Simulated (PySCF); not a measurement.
```xyz
16

N    -2.5247   -2.5285   -0.5521
C    -1.8662   -1.7663   -0.0067
C    -1.0468   -0.7964    0.6397
Si   -1.6699    0.9998    0.2949
C     0.3894   -0.8484    0.1320
O     0.9123    0.4464    0.2236
Si    2.4671    0.9026    0.0582
H    -1.0809   -0.9768    1.7171
H    -1.0898    1.8896    1.2930
H    -1.3543    1.3568   -1.0827
H    -3.1251    0.9473    0.4715
H     1.0046   -1.5493    0.7091
H     0.4065   -1.1729   -0.9165
H     2.9600    0.5941   -1.2870
H     2.3129    2.3209    0.3297
H     3.2974    0.1902    1.0346
```

Geometry: GFN2-xTB.

Method: PBE0/pcSseg-1, SCF density, gas phase, non-relativistic (PySCF 2.14.0).

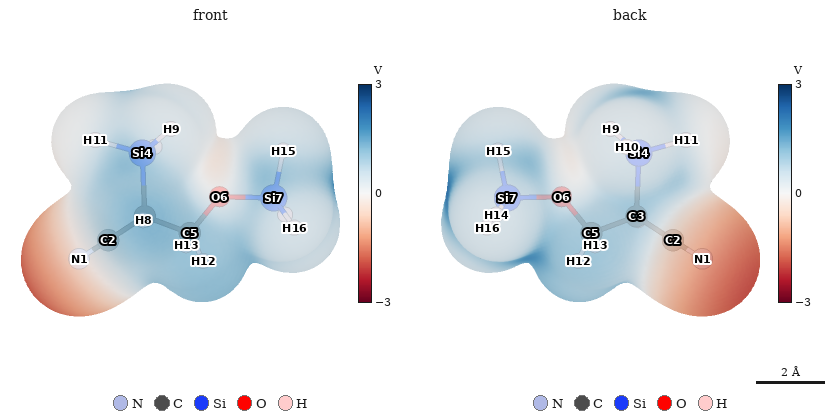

C$_{3}$H$_{9}$NOSi$_{2}$ (SMILES N#C[C@H]([SiH3])CO[SiH3]). The electrostatic potential painted on the density surface at 0.002 e/bohr³, seen from the front and from behind; red is negative and blue positive.

**Which sites attract a positive test charge, and which a negative one?**

A positive charge is drawn to the negative regions and a negative charge to the positive ones. The most negative region (about −1.9 V) lies over N1, the most positive (about +2.0 V) over Si7. N1 is a likely acceptor of a hydrogen bond.

**How polar is the molecule by this calculation?**

Its dipole moment is 4.39 D.

The PBE0/pcSseg-1 NMR shielding run behind this (16 atoms in its input) took 79 s on one thread of Intel Xeon at 2.5 GHz, with a peak memory of 0.81 GiB. The host was shared with other jobs, which can slow a run.
